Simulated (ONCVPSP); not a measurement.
**An ONCV potential for beryllium, from input to tests**

Do these settings give a usable potential? It is generated, then checked for transferability, scattering, ghosts and hardness.

Method: ONCVPSP 4.0.1, PBEsol, non-relativistic.

### Step 1. The design

The settings as typed:

* element: beryllium (Be, Z = 4)
* type: optimised norm-conserving Vanderbilt (ONCV)
* frozen core: none
* valence charge: 4
* reference configuration: 1s2 2s1.75 (charge +0.25)
* partial waves: 1s+2s: rc 0.90 bohr, ncon 5, nbas 9, qcut 15.4 1/bohr, 2 projectors; p scattering state at 0.38 Ha: rc 0.95 bohr, ncon 3, nbas 6, qcut 7.7 1/bohr, 2 projectors, debl 1 Ha; d scattering state at 0.2 Ha: rc 0.90 bohr, ncon 3, nbas 6, qcut 10.3 1/bohr, 2 projectors, debl 3.2 Ha
* local potential: polynomial inside 0.65 bohr (lpopt 5, dvloc0 -1 Ha)
* core correction: not asked for

### Step 2. Generation

Input file Be.dat:

```
# ATOM AND REFERENCE CONFIGURATION
# atsym  z   nc   nv     iexc    psfile
  Be 4.00    0    2  -116133      upf
#
#   n    l    f
    1    0    2.00
    2    0    1.75
#
# PSEUDOPOTENTIAL AND OPTIMIZATION
# lmax
    2
#
#   l,   rc,      ep,       ncon, nbas, qcut
    0    0.90    0.00    5    9   15.40
    1    0.95    0.38    3    6    7.70
    2    0.90    0.20    3    6   10.30
#
# LOCAL POTENTIAL
# lloc, lpopt,  rc(5),   dvloc0
    4    5    0.65   -1.00
#
# VANDERBILT-KLEINMAN-BYLANDER PROJECTORs
# l, nproj, debl
    0    2    2.90
    1    2    1.00
    2    2    3.20
#
# MODEL CORE CHARGE
# icmod, fcfact, rcfact
    0    0.00    0.00
#
# LOG DERIVATIVE ANALYSIS
# epsh1, epsh2, depsh
   -5.00    5.00    0.04
#
# OUTPUT GRID
# rlmax, drl
    6.00    0.01
#
# TEST CONFIGURATIONS
# ncnf
    4
# nvcnf
#   n    l    f
    2
    1    0    2.00
    2    0    2.00
#
    2
    1    0    2.00
    2    0    1.00
#
    2
    1    0    2.00
    2    0    0.00
#
    2
    1    0    1.00
    2    0    2.00
#
```

Command:

```bash
oncvpspnr.x < Be.dat > Be.out
```

Output in Be.out (without the consistency checks and plot data):

```text
ONCVPSP  (Optimized Norm-Conservinng Vanderbilt PSeudopotential)
scalar-relativistic version 4.0.1

#   n    l    f        energy (Ha)
    1    0    2.00    -3.9690464E+00
    2    0    1.75    -2.7287819E-01

Reference configufation results
  iterations    24
  all-electron total energy (Ha)   -1.44728102D+01

Begin loop to  construct optimized pseudo wave functions
and semi-local pseudopoentials for all angular momenta

Calculating optimized projector #   1

 for l=   0

    Fraction of norm inside rc  0.947995
    Optimizing pswf for qcut=  15.40 a_B^-1,  ecut= 118.54 Ha
    Residual kinetic energy error=  1.66D-06 Ha

    Energy error per electron        Cutoff
         Ha          eV             Ha
         0.01000     0.27211       66.49
         0.00100     0.02721       83.88
         0.00010     0.00272       98.01
         0.00001     0.00027      108.90

Calculating optimized projector #   2

 for l=   0

    Fraction of norm inside rc  0.028083
    Optimizing pswf for qcut=  15.40 a_B^-1,  ecut= 118.54 Ha
    Residual kinetic energy error=  3.55D-07 Ha

    Energy error per electron        Cutoff
         Ha          eV             Ha
         0.01000     0.27211       42.31
         0.00100     0.02721       66.95
         0.00010     0.00272       87.02
         0.00001     0.00027      102.18

   Wellstate for l =  1  n =  3
     eigenvalue =   0.3800
     asymptotic potential =   0.8800
     half-point radius =  5.7222

   Wellstate for l =  1  n =  3
     eigenvalue =   1.3800
     asymptotic potential =   1.8800
     half-point radius =  2.7319

Calculating optimized projector #   1

 for l=   1

    Fraction of norm inside rc  0.051933
    Optimizing pswf for qcut=   7.71 a_B^-1,  ecut=  29.75 Ha
    Residual kinetic energy error=  9.97D-05 Ha

    Energy error per electron        Cutoff
         Ha          eV             Ha
         0.01000     0.27211        9.61
         0.00100     0.02721       20.07
         0.00010     0.00272       29.80
         0.00001     0.00027      107.99

Calculating optimized projector #   2

 for l=   1

    Fraction of norm inside rc  0.121443
    Optimizing pswf for qcut=   7.71 a_B^-1,  ecut=  29.75 Ha
    Residual kinetic energy error=  3.99D-04 Ha

    Energy error per electron        Cutoff
         Ha          eV             Ha
         0.01000     0.27211       15.73
         0.00100     0.02721       25.97
         0.00010     0.00272       35.98
         0.00001     0.00027      157.26

   Wellstate for l =  2  n =  3
     eigenvalue =   0.2000
     asymptotic potential =   0.7000
     half-point radius =  7.3794

   Wellstate for l =  2  n =  4
     eigenvalue =   3.4000
     asymptotic potential =   3.9000
     half-point radius =  2.4135

Calculating optimized projector #   1

 for l=   2

    Fraction of norm inside rc  0.000452
    Optimizing pswf for qcut=  10.28 a_B^-1,  ecut=  52.85 Ha
    Residual kinetic energy error=  1.44D-08 Ha

    Energy error per electron        Cutoff
         Ha          eV             Ha
         0.01000     0.27211        1.35
         0.00100     0.02721        2.93
         0.00010     0.00272        7.06
         0.00001     0.00027       17.22

Calculating optimized projector #   2

 for l=   2

    Fraction of norm inside rc  0.036135
    Optimizing pswf for qcut=  10.28 a_B^-1,  ecut=  52.85 Ha
    Residual kinetic energy error=  2.19D-06 Ha

    Energy error per electron        Cutoff
         Ha          eV             Ha
         0.01000     0.27211        9.95
         0.00100     0.02721       21.26
         0.00010     0.00272       33.38
         0.00001     0.00027       44.40

Construct Vanderbilt / Kleinmman-Bylander projectors

B matrix Hermiticity error, ll=   0
   1   2    1.2593E-09

  Orthonormal projector coefficients -1.0399E+01 -2.5396E+00

B matrix Hermiticity error, ll=   1
   1   2   -5.0305E-09

  Orthonormal projector coefficients -1.3886E+01 -2.2628E+00

B matrix Hermiticity error, ll=   2
   1   2    1.9008E-10

  Orthonormal projector coefficients -5.2840E+01 -9.2349E-01

Pseudoatom total energy  -14.252701

Diagnostic tests using Vanderbilt-Kleinman-Bylander pseudopotentials
  1 or more projectors used as specified by nproj input data

   l    rcore       rmatch      e in        delta e   norm test  slope test

   0   0.9004558   0.9277956  -3.9690464   0.0000000   1.0000000   1.0000000
   0   0.9004558   0.9277956  -0.2728782   0.0000000   1.0000000   1.0000000

   1   0.9502639   0.9791160   0.3800000  -0.0001401   1.0000052   1.0000052
   1   0.9502639   0.9791160   1.3800000  -0.0001472   1.0000016   1.0000016

   2   0.9004558   0.9277956   0.2000000  -0.0000650   1.0000743   1.0000743
   2   0.9004558   0.9277956   3.4000000   0.0002698   1.0026656   1.0026656

 Testing for bound ghosts
   n   l    E NL Schr. Eq   E Basis Diag.   E Cutoff

   1   0       -3.969046       -3.968976    431.08
   2   0       -0.272878        0.202910    431.08

   2   1       -0.136434        0.223508    168.58

 Testing for highly-localized positive-energy ghosts
       l    <radius>/rc     E Basis Diag.   E Cutoff

       2        0.437699        3.330699    221.79  WARNING - GHOST(+)

Test configuration 0

   n   l     f        eae           eps        diff
   1   0  2.0000   -3.96904643   -3.96904643    0.00D+00
   2   0  1.7500   -0.27287819   -0.27287819    0.00D+00

    Total energies and differences
      AE_ref= -1.44728102D+01  AE_tst= -1.44728102D+01  dif=  0.00D+00
      PS_ref= -1.42527010D+01  PS_tst= -1.42527010D+01  dif=  0.00D+00
      PSP excitation error=  0.00D+00

Test configuration 1

   n   l     f        eae           eps        diff
   1   0  2.0000   -3.87473666   -3.87496507   -2.28D-04
   2   0  2.0000   -0.20367931   -0.20368226   -2.95D-06

    Total energies and differences
      AE_ref= -1.44728102D+01  AE_tst= -1.45322999D+01  dif= -5.95D-02
      PS_ref= -1.42527010D+01  PS_tst= -1.43121911D+01  dif= -5.95D-02
      PSP excitation error=  4.24D-07

Test configuration 2

   n   l     f        eae           eps        diff
   1   0  2.0000   -4.29790177   -4.29675858    1.14D-03
   2   0  1.0000   -0.49885453   -0.49881880    3.57D-05

    Total energies and differences
      AE_ref= -1.44728102D+01  AE_tst= -1.41847925D+01  dif=  2.88D-01
      PS_ref= -1.42527010D+01  PS_tst= -1.39646935D+01  dif=  2.88D-01
      PSP excitation error=  1.02D-05

Test configuration 3

   n   l     f        eae           eps        diff
   1   0  2.0000   -4.82773118   -4.82388133    3.85D-03

    Total energies and differences
      AE_ref= -1.44728102D+01  AE_tst= -1.35335076D+01  dif=  9.39D-01
      PS_ref= -1.42527010D+01  PS_tst= -1.33135078D+01  dif=  9.39D-01
      PSP excitation error=  1.09D-04

Test configuration 4

   n   l     f        eae           eps        diff
   1   0  1.0000   -5.52029433   -5.43297850    8.73D-02
   2   0  2.0000   -0.65778506   -0.65492068    2.86D-03

    Total energies and differences
      AE_ref= -1.44728102D+01  AE_tst= -9.85238495D+00  dif=  4.62D+00
      PS_ref= -1.42527010D+01  PS_tst= -9.67164427D+00  dif=  4.58D+00
      PSP excitation error=  3.94D-02
```

The banner says scalar-relativistic, but this is the non-relativistic program.

It took 2.3 s on 1 thread, shared host.

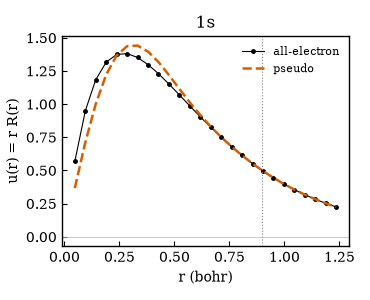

All-electron and pseudo partial waves (1s), with the matching radii dotted. The curves join 26 sampled radii.

### Step 3. Transferability, from the output's test configurations

The tests as a table, with energies relative to 1s2 2s1.75.

| valence configuration | charge | ΔE all-electron (eV) | error AE − PS (meV) |
| --- | --- | --- | --- |
| 1s2 2s2 | 0 | -1.619 | 0.0 |
| 1s2 2s1 | +1 | 7.837 | +0.3 |
| 1s2 2s0 | +2 | 25.560 | +3.0 |
| 1s1 2s2 | +1 | 125.729 | +1072 |

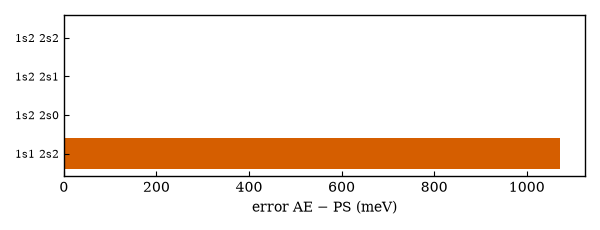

Error of the potential in each test configuration.

### Step 4. Scattering by logarithmic derivatives

Taken from the files of the generation run. The phase is arctan(r·R′/R) of the radial function R, unwrapped, with energies in Ha. A pole is an energy at which the radial function vanishes at the test radius. The pseudo phase is shifted by a multiple of π to meet the all-electron one at the reference energy. Levels narrower than the energy grid can be missing from the poles. The last column is the largest difference on the grid between −0.5 and +0.5 Ha.

| channel | radius (bohr) | reference (Ha) | poles AE | poles PS | window around the reference with phases within 0.05 rad (Ha) | largest difference near zero (rad) |
| --- | --- | --- | --- | --- | --- | --- |
| s | 0.91 | -0.27 | -3.31 | -3.31 | the whole range | 0.000 |
| p | 0.96 | 0.38 | none | none | the whole range | 0.000 |
| d | 0.91 | 0.20 | none | none | the whole range | 0.000 |

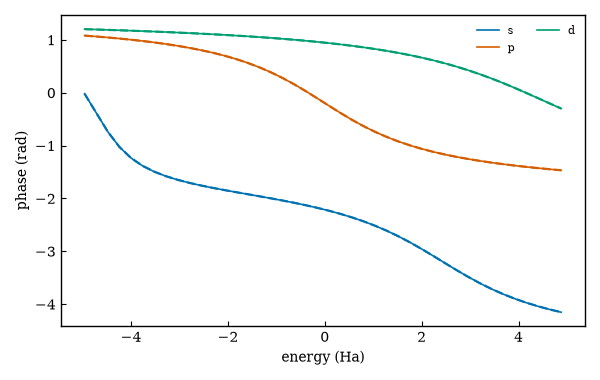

All-electron (solid) and pseudo (dashed) phases against energy.

### Step 5. Convergence and ghost test

Read off the output, the cutoffs (Ha) at which the residual kinetic energy of the hardest occupied pseudo-wave falls to 1 and 0.1 mHa per electron: 84 Ha and 98 Ha.

The program's own ghost test: no bound ghost flagged; GHOST(+) flagged for d at 90.6 eV.

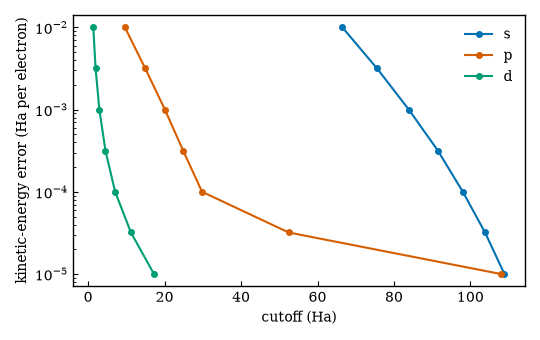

Convergence profile of the first projector's wave in each channel.

### Step 6. What came out

```
                                                quantity                   value
  cutoffs for 1 and 0.1 mHa per electron, occupied waves         84 Ha and 98 Ha
                                            bound ghosts              none found
                                          GHOST(+) flags              d at 91 eV
                            largest test error (AE − PS)  +1072 meV, for 1s1 2s2
largest phase difference near zero energy, channels read               0.000 rad
```

In words: By total energies transferability is poor: the largest error is 1072 meV on 125.7 eV, for 1s1 2s2. That test lies far up in energy; among those under 40 eV, nearer to bonding, the largest error is 3.0 meV. The potential is very hard: the looser tolerance needs 84 Ha. At the looser tolerance the 1s wave is the slowest; 2s needs 67 Ha. It is free of bound ghosts as far as tested. Near zero energy the phases of the channels with partial waves agree within 0.001 rad. The program also flags highly localised states, GHOST(+) (d).
